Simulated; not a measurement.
**AlHfH₇O₅: molecular dynamics (part 1 of 3)**

AlHfH₇O₅, computed with RKS PBE/def2-SVP.

It belongs to a series of runs on one base structure; here: dynamics from the highest image of the converged band. Figures and captions count atoms from 1; the log counts them from 0 in places.

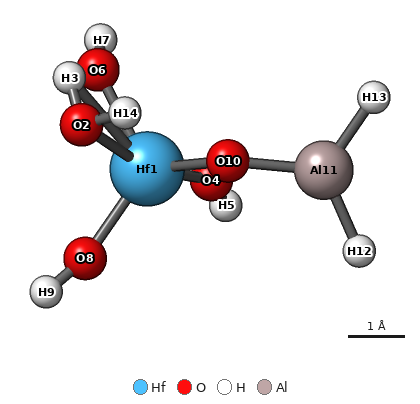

**Figure 1.** The structure as given in the input (ball-and-stick view, seen at a tilt; atoms are numbered from 1 in the order of the input). Sticks mark near contacts. Bond lengths as drawn: Al–H 1.60 Å, Al–O 1.73 Å, Hf–O 1.95 to 2.41 Å, H–Hf 2.61 Å and H–O 0.97 to 0.99 Å.

### The input
```yaml
crystal:
  periodic: [false, false, false]
  atoms:
    - { symbol: Hf, position_ang: [0.293775, 0.042418, 0.304273] }
    - { symbol: O, position_ang: [-1.206029, 0.336111, 2.173907] }
    - { symbol: H, position_ang: [-1.72693, 0.996815, 1.655177] }
    - { symbol: O, position_ang: [1.503305, 0.295428, -1.223805] }
    - { symbol: H, position_ang: [1.970379, -0.046621, -1.997708] }
    - { symbol: O, position_ang: [-1.2223, 1.276328, -0.204682] }
    - { symbol: H, position_ang: [-1.353832, 1.755881, -1.038418] }
    - { symbol: O, position_ang: [-0.054365, -1.875702, 0.375285] }
    - { symbol: H, position_ang: [-0.45804, -2.698143, 0.678634] }
    - { symbol: O, position_ang: [1.473921, 0.816442, 1.716906] }
    - { symbol: Al, position_ang: [3.107462, 1.378615, 1.707182] }
    - { symbol: H, position_ang: [4.296057, 0.317896, 1.566596] }
    - { symbol: H, position_ang: [3.369425, 2.942509, 1.916704] }
    - { symbol: H, position_ang: [-0.618927, 0.868723, 2.749452] }
basis:
  gaussian: { orbitals: def2-SVP }
hamiltonian:
  xc: pbe
md:
  timestep: 0.5
  n_steps: 200
  ensemble: nve
  temperature: 100.0
  initial_velocities: maxwell_boltzmann
  seed: 8735
```

Machine: 4 threads of Arm Neoverse V2, 24 GiB of memory available, shared host.

Command:
```bash
dft run input.yaml --threads 4 --pin off --max-ram 5120MiB --backend cpu --events-out ev --progress --plain --runs-dir out
```

### Log
```
Engine: dft, aarch64-unknown-linux-gnu
Functional definition: PBE
  parameter kappa = 0.804
  parameter beta = 0.06672455060314922
  exchange = pbe_x(kappa = kappa, mu = beta*pi^2/3)
  correlation = pbe_c(beta = beta)
1628 factors; their error is unknown
mean field evaluation 1: about -18209.6280 eV, gradient 1.3e2 eV
mean field evaluation 2: about -18000.9571 eV, gradient 3.1e2 eV
mean field evaluation 4: about -18235.2399 eV, gradient 3.5e1 eV
mean field evaluation 8: about -18237.4052 eV, gradient 5.8e-1 eV
mean field evaluation 16: about -18237.3190 eV, gradient 2.1e-3 eV
mean field -18237.31899049 eV, -670.2091112019 hartree, gradient 5.4e-5 eV, S^2 0.000000; 0 other end points of the search recorded, 0 dependent functions left out
the calculation of the forces begins
reference -18237.31907736 eV, -670.2091143941 hartree; 36, 36 occupied and 119, 119 virtual orbitals, 1628 factors
md step     0: t =     0.00 fs  T =   100.0 K  F+E_penalty+E_count = -18237.31899049 eV  E_kin = 0.155112 eV  conserved = -18237.16387850 eV  (31 SCF iters)
these checks for a lower state are left out or cut short: starts, cluster_reference, orbital_swaps, neighbouring_geometries, increment
1628 factors; their error is unknown
mean field -18237.31446347 eV, -670.2089448369 hartree, gradient 1.0e-5 eV, S^2 0.000000; 0 other end points of the search recorded, 0 dependent functions left out
the calculation of the forces begins
reference -18237.31455034 eV, -670.2089480294 hartree; 36, 36 occupied and 119, 119 virtual orbitals, 1628 factors
md step     1: t =     0.50 fs  T =    97.2 K  F+E_penalty+E_count = -18237.31446347 eV  E_kin = 0.150716 eV  conserved = -18237.16374760 eV  (33 SCF iters)
[... from here on the SCF iterations and repeated set-up lines of each step are left out, up to the last step ...]
md step     2: t =     1.00 fs  T =    90.0 K  F+E_penalty+E_count = -18237.30293060 eV  E_kin = 0.139549 eV  conserved = -18237.16338149 eV  (34 SCF iters)
md step     3: t =     1.50 fs  T =    81.9 K  F+E_penalty+E_count = -18237.29006667 eV  E_kin = 0.127096 eV  conserved = -18237.16297065 eV  (34 SCF iters)
md step     4: t =     2.00 fs  T =    77.0 K  F+E_penalty+E_count = -18237.28216723 eV  E_kin = 0.119410 eV  conserved = -18237.16275690 eV  (34 SCF iters)
md step     5: t =     2.50 fs  T =    77.1 K  F+E_penalty+E_count = -18237.28250195 eV  E_kin = 0.119635 eV  conserved = -18237.16286648 eV  (33 SCF iters)
md step     6: t =     3.00 fs  T =    81.4 K  F+E_penalty+E_count = -18237.28942075 eV  E_kin = 0.126203 eV  conserved = -18237.16321727 eV  (33 SCF iters)
md step     7: t =     3.50 fs  T =    86.4 K  F+E_penalty+E_count = -18237.29756056 eV  E_kin = 0.133970 eV  conserved = -18237.16359039 eV  (33 SCF iters)
md step     8: t =     4.00 fs  T =    88.5 K  F+E_penalty+E_count = -18237.30113561 eV  E_kin = 0.137348 eV  conserved = -18237.16378778 eV  (34 SCF iters)
md step     9: t =     4.50 fs  T =    85.9 K  F+E_penalty+E_count = -18237.29699929 eV  E_kin = 0.133265 eV  conserved = -18237.16373474 eV  (34 SCF iters)
md step    10: t =     5.00 fs  T =    78.9 K  F+E_penalty+E_count = -18237.28587716 eV  E_kin = 0.122395 eV  conserved = -18237.16348260 eV  (34 SCF iters)
md step    11: t =     5.50 fs  T =    69.9 K  F+E_penalty+E_count = -18237.27163973 eV  E_kin = 0.108484 eV  conserved = -18237.16315543 eV  (34 SCF iters)
md step    12: t =     6.00 fs  T =    62.2 K  F+E_penalty+E_count = -18237.25937766 eV  E_kin = 0.096485 eV  conserved = -18237.16289277 eV  (33 SCF iters)
md step    13: t =     6.50 fs  T =    58.3 K  F+E_penalty+E_count = -18237.25319246 eV  E_kin = 0.090390 eV  conserved = -18237.16280278 eV  (34 SCF iters)
md step    14: t =     7.00 fs  T =    59.0 K  F+E_penalty+E_count = -18237.25448007 eV  E_kin = 0.091554 eV  conserved = -18237.16292649 eV  (34 SCF iters)
md step    15: t =     7.50 fs  T =    63.2 K  F+E_penalty+E_count = -18237.26129390 eV  E_kin = 0.098076 eV  conserved = -18237.16321839 eV  (33 SCF iters)
md step    16: t =     8.00 fs  T =    68.0 K  F+E_penalty+E_count = -18237.26908313 eV  E_kin = 0.105528 eV  conserved = -18237.16355489 eV  (34 SCF iters)
md step    17: t =     8.50 fs  T =    70.2 K  F+E_penalty+E_count = -18237.27265337 eV  E_kin = 0.108878 eV  conserved = -18237.16377511 eV  (34 SCF iters)
md step    18: t =     9.00 fs  T =    67.6 K  F+E_penalty+E_count = -18237.26867213 eV  E_kin = 0.104920 eV  conserved = -18237.16375193 eV  (33 SCF iters)
md step    19: t =     9.50 fs  T =    60.7 K  F+E_penalty+E_count = -18237.25759171 eV  E_kin = 0.094120 eV  conserved = -18237.16347219 eV  (34 SCF iters)
md step    20: t =    10.00 fs  T =    52.0 K  F+E_penalty+E_count = -18237.24377706 eV  E_kin = 0.080702 eV  conserved = -18237.16307545 eV  (34 SCF iters)
md step    21: t =    10.50 fs  T =    45.5 K  F+E_penalty+E_count = -18237.23332391 eV  E_kin = 0.070532 eV  conserved = -18237.16279213 eV  (34 SCF iters)
md step    22: t =    11.00 fs  T =    43.7 K  F+E_penalty+E_count = -18237.23056677 eV  E_kin = 0.067775 eV  conserved = -18237.16279132 eV  (34 SCF iters)
md step    23: t =    11.50 fs  T =    46.7 K  F+E_penalty+E_count = -18237.23554523 eV  E_kin = 0.072488 eV  conserved = -18237.16305697 eV  (34 SCF iters)
md step    24: t =    12.00 fs  T =    52.1 K  F+E_penalty+E_count = -18237.24421640 eV  E_kin = 0.080804 eV  conserved = -18237.16341272 eV  (34 SCF iters)
md step    25: t =    12.50 fs  T =    56.4 K  F+E_penalty+E_count = -18237.25108318 eV  E_kin = 0.087424 eV  conserved = -18237.16365908 eV  (34 SCF iters)
md step    26: t =    13.00 fs  T =    57.1 K  F+E_penalty+E_count = -18237.25224828 eV  E_kin = 0.088557 eV  conserved = -18237.16369093 eV  (34 SCF iters)
md step    27: t =    13.50 fs  T =    53.9 K  F+E_penalty+E_count = -18237.24710588 eV  E_kin = 0.083583 eV  conserved = -18237.16352293 eV  (34 SCF iters)
md step    28: t =    14.00 fs  T =    48.3 K  F+E_penalty+E_count = -18237.23819469 eV  E_kin = 0.074945 eV  conserved = -18237.16324939 eV  (34 SCF iters)
md step    29: t =    14.50 fs  T =    43.0 K  F+E_penalty+E_count = -18237.22975465 eV  E_kin = 0.066763 eV  conserved = -18237.16299210 eV  (34 SCF iters)
md step    30: t =    15.00 fs  T =    40.6 K  F+E_penalty+E_count = -18237.22580633 eV  E_kin = 0.062950 eV  conserved = -18237.16285657 eV  (34 SCF iters)
md step    31: t =    15.50 fs  T =    42.3 K  F+E_penalty+E_count = -18237.22846900 eV  E_kin = 0.065569 eV  conserved = -18237.16290021 eV  (34 SCF iters)
md step    32: t =    16.00 fs  T =    47.7 K  F+E_penalty+E_count = -18237.23705037 eV  E_kin = 0.073938 eV  conserved = -18237.16311247 eV  (34 SCF iters)
md step    33: t =    16.50 fs  T =    54.7 K  F+E_penalty+E_count = -18237.24823029 eV  E_kin = 0.084818 eV  conserved = -18237.16341200 eV  (34 SCF iters)
md step    34: t =    17.00 fs  T =    60.4 K  F+E_penalty+E_count = -18237.25736665 eV  E_kin = 0.093699 eV  conserved = -18237.16366752 eV  (34 SCF iters)
md step    35: t =    17.50 fs  T =    62.4 K  F+E_penalty+E_count = -18237.26056336 eV  E_kin = 0.096817 eV  conserved = -18237.16374623 eV  (34 SCF iters)
md step    36: t =    18.00 fs  T =    60.0 K  F+E_penalty+E_count = -18237.25670359 eV  E_kin = 0.093117 eV  conserved = -18237.16358658 eV  (34 SCF iters)
md step    37: t =    18.50 fs  T =    54.8 K  F+E_penalty+E_count = -18237.24833357 eV  E_kin = 0.085076 eV  conserved = -18237.16325789 eV  (34 SCF iters)
md step    38: t =    19.00 fs  T =    50.0 K  F+E_penalty+E_count = -18237.24053307 eV  E_kin = 0.077585 eV  conserved = -18237.16294807 eV  (32 SCF iters)
md step    39: t =    19.50 fs  T =    48.5 K  F+E_penalty+E_count = -18237.23804506 eV  E_kin = 0.075197 eV  conserved = -18237.16284814 eV  (34 SCF iters)
md step    40: t =    20.00 fs  T =    51.2 K  F+E_penalty+E_count = -18237.24240769 eV  E_kin = 0.079395 eV  conserved = -18237.16301247 eV  (34 SCF iters)
md step    41: t =    20.50 fs  T =    56.6 K  F+E_penalty+E_count = -18237.25112569 eV  E_kin = 0.087801 eV  conserved = -18237.16332500 eV  (33 SCF iters)
md step    42: t =    21.00 fs  T =    61.8 K  F+E_penalty+E_count = -18237.25938425 eV  E_kin = 0.095786 eV  conserved = -18237.16359793 eV  (34 SCF iters)
md step    43: t =    21.50 fs  T =    64.0 K  F+E_penalty+E_count = -18237.26289438 eV  E_kin = 0.099197 eV  conserved = -18237.16369754 eV  (34 SCF iters)
md step    44: t =    22.00 fs  T =    62.1 K  F+E_penalty+E_count = -18237.25999594 eV  E_kin = 0.096397 eV  conserved = -18237.16359929 eV  (34 SCF iters)
md step    45: t =    22.50 fs  T =    57.2 K  F+E_penalty+E_count = -18237.25211373 eV  E_kin = 0.088745 eV  conserved = -18237.16336888 eV  (34 SCF iters)
md step    46: t =    23.00 fs  T =    51.4 K  F+E_penalty+E_count = -18237.24278010 eV  E_kin = 0.079665 eV  conserved = -18237.16311520 eV  (34 SCF iters)
md step    47: t =    23.50 fs  T =    47.1 K  F+E_penalty+E_count = -18237.23593649 eV  E_kin = 0.072992 eV  conserved = -18237.16294437 eV  (34 SCF iters)
md step    48: t =    24.00 fs  T =    46.0 K  F+E_penalty+E_count = -18237.23424690 eV  E_kin = 0.071321 eV  conserved = -18237.16292624 eV  (34 SCF iters)
md step    49: t =    24.50 fs  T =    48.3 K  F+E_penalty+E_count = -18237.23799336 eV  E_kin = 0.074923 eV  conserved = -18237.16307048 eV  (34 SCF iters)
md step    50: t =    25.00 fs  T =    52.6 K  F+E_penalty+E_count = -18237.24492196 eV  E_kin = 0.081599 eV  conserved = -18237.16332281 eV  (34 SCF iters)
md step    51: t =    25.50 fs  T =    56.4 K  F+E_penalty+E_count = -18237.25111837 eV  E_kin = 0.087541 eV  conserved = -18237.16357768 eV  (33 SCF iters)
md step    52: t =    26.00 fs  T =    57.4 K  F+E_penalty+E_count = -18237.25268582 eV  E_kin = 0.088974 eV  conserved = -18237.16371170 eV  (34 SCF iters)
md step    53: t =    26.50 fs  T =    54.2 K  F+E_penalty+E_count = -18237.24766275 eV  E_kin = 0.084023 eV  conserved = -18237.16363927 eV  (34 SCF iters)
md step    54: t =    27.00 fs  T =    47.7 K  F+E_penalty+E_count = -18237.23729876 eV  E_kin = 0.073925 eV  conserved = -18237.16337382 eV  (33 SCF iters)
md step    55: t =    27.50 fs  T =    40.4 K  F+E_penalty+E_count = -18237.22576496 eV  E_kin = 0.062713 eV  conserved = -18237.16305209 eV  (34 SCF iters)
md step    56: t =    28.00 fs  T =    35.6 K  F+E_penalty+E_count = -18237.21802624 eV  E_kin = 0.055161 eV  conserved = -18237.16286546 eV  (34 SCF iters)
md step    57: t =    28.50 fs  T =    34.8 K  F+E_penalty+E_count = -18237.21695018 eV  E_kin = 0.054024 eV  conserved = -18237.16292634 eV  (32 SCF iters)
md step    58: t =    29.00 fs  T =    37.7 K  F+E_penalty+E_count = -18237.22161928 eV  E_kin = 0.058434 eV  conserved = -18237.16318510 eV  (34 SCF iters)
md step    59: t =    29.50 fs  T =    41.6 K  F+E_penalty+E_count = -18237.22805541 eV  E_kin = 0.064578 eV  conserved = -18237.16347729 eV  (34 SCF iters)
md step    60: t =    30.00 fs  T =    43.9 K  F+E_penalty+E_count = -18237.23169246 eV  E_kin = 0.068048 eV  conserved = -18237.16364453 eV  (34 SCF iters)
md step    61: t =    30.50 fs  T =    42.7 K  F+E_penalty+E_count = -18237.22982538 eV  E_kin = 0.066206 eV  conserved = -18237.16361953 eV  (33 SCF iters)
md step    62: t =    31.00 fs  T =    38.2 K  F+E_penalty+E_count = -18237.22271831 eV  E_kin = 0.059284 eV  conserved = -18237.16343408 eV  (34 SCF iters)
md step    63: t =    31.50 fs  T =    32.2 K  F+E_penalty+E_count = -18237.21316923 eV  E_kin = 0.049987 eV  conserved = -18237.16318229 eV  (34 SCF iters)
md step    64: t =    32.00 fs  T =    27.1 K  F+E_penalty+E_count = -18237.20506120 eV  E_kin = 0.042087 eV  conserved = -18237.16297423 eV  (34 SCF iters)
md step    65: t =    32.50 fs  T =    25.0 K  F+E_penalty+E_count = -18237.20162797 eV  E_kin = 0.038732 eV  conserved = -18237.16289579 eV  (34 SCF iters)
md step    66: t =    33.00 fs  T =    26.5 K  F+E_penalty+E_count = -18237.20408963 eV  E_kin = 0.041109 eV  conserved = -18237.16298056 eV  (34 SCF iters)
md step    67: t =    33.50 fs  T =    30.9 K  F+E_penalty+E_count = -18237.21112623 eV  E_kin = 0.047929 eV  conserved = -18237.16319679 eV  (34 SCF iters)
md step    68: t =    34.00 fs  T =    36.1 K  F+E_penalty+E_count = -18237.21938289 eV  E_kin = 0.055926 eV  conserved = -18237.16345703 eV  (34 SCF iters)
md step    69: t =    34.50 fs  T =    39.5 K  F+E_penalty+E_count = -18237.22486255 eV  E_kin = 0.061218 eV  conserved = -18237.16364453 eV  (34 SCF iters)
md step    70: t =    35.00 fs  T =    39.4 K  F+E_penalty+E_count = -18237.22475901 eV  E_kin = 0.061101 eV  conserved = -18237.16365788 eV  (34 SCF iters)
md step    71: t =    35.50 fs  T =    35.8 K  F+E_penalty+E_count = -18237.21900004 eV  E_kin = 0.055531 eV  conserved = -18237.16346883 eV  (34 SCF iters)
md step    72: t =    36.00 fs  T =    30.6 K  F+E_penalty+E_count = -18237.21061213 eV  E_kin = 0.047448 eV  conserved = -18237.16316417 eV  (34 SCF iters)
md step    73: t =    36.50 fs  T =    26.7 K  F+E_penalty+E_count = -18237.20432941 eV  E_kin = 0.041411 eV  conserved = -18237.16291874 eV  (34 SCF iters)
md step    74: t =    37.00 fs  T =    26.5 K  F+E_penalty+E_count = -18237.20392467 eV  E_kin = 0.041040 eV  conserved = -18237.16288484 eV  (34 SCF iters)
md step    75: t =    37.50 fs  T =    30.2 K  F+E_penalty+E_count = -18237.20992622 eV  E_kin = 0.046848 eV  conserved = -18237.16307823 eV  (34 SCF iters)
md step    76: t =    38.00 fs  T =    36.1 K  F+E_penalty+E_count = -18237.21937215 eV  E_kin = 0.056001 eV  conserved = -18237.16337160 eV  (33 SCF iters)
md step    77: t =    38.50 fs  T =    41.3 K  F+E_penalty+E_count = -18237.22770634 eV  E_kin = 0.064110 eV  conserved = -18237.16359669 eV  (33 SCF iters)
md step    78: t =    39.00 fs  T =    43.6 K  F+E_penalty+E_count = -18237.23135215 eV  E_kin = 0.067703 eV  conserved = -18237.16364888 eV  (34 SCF iters)
md step    79: t =    39.50 fs  T =    42.5 K  F+E_penalty+E_count = -18237.22937563 eV  E_kin = 0.065852 eV  conserved = -18237.16352378 eV  (34 SCF iters)
md step    80: t =    40.00 fs  T =    38.9 K  F+E_penalty+E_count = -18237.22361910 eV  E_kin = 0.060325 eV  conserved = -18237.16329385 eV  (33 SCF iters)
md step    81: t =    40.50 fs  T =    35.2 K  F+E_penalty+E_count = -18237.21760470 eV  E_kin = 0.054540 eV  conserved = -18237.16306512 eV  (34 SCF iters)
md step    82: t =    41.00 fs  T =    33.5 K  F+E_penalty+E_count = -18237.21487354 eV  E_kin = 0.051939 eV  conserved = -18237.16293504 eV  (34 SCF iters)
md step    83: t =    41.50 fs  T =    35.1 K  F+E_penalty+E_count = -18237.21744254 eV  E_kin = 0.054483 eV  conserved = -18237.16295916 eV  (34 SCF iters)
md step    84: t =    42.00 fs  T =    39.8 K  F+E_penalty+E_count = -18237.22493013 eV  E_kin = 0.061800 eV  conserved = -18237.16313045 eV  (33 SCF iters)
md step    85: t =    42.50 fs  T =    46.0 K  F+E_penalty+E_count = -18237.23466654 eV  E_kin = 0.071285 eV  conserved = -18237.16338163 eV  (33 SCF iters)
md step    86: t =    43.00 fs  T =    51.0 K  F+E_penalty+E_count = -18237.24276776 eV  E_kin = 0.079163 eV  conserved = -18237.16360474 eV  (33 SCF iters)
md step    87: t =    43.50 fs  T =    53.0 K  F+E_penalty+E_count = -18237.24583884 eV  E_kin = 0.082149 eV  conserved = -18237.16368939 eV  (33 SCF iters)
md step    88: t =    44.00 fs  T =    51.0 K  F+E_penalty+E_count = -18237.24268409 eV  E_kin = 0.079110 eV  conserved = -18237.16357455 eV  (33 SCF iters)
```

Cost: the PBE/def2-SVP dynamics run behind this (14 atoms in its input) took 7.6 min on 4 threads of Arm Neoverse V2. The machine was shared, and the program was a development build.
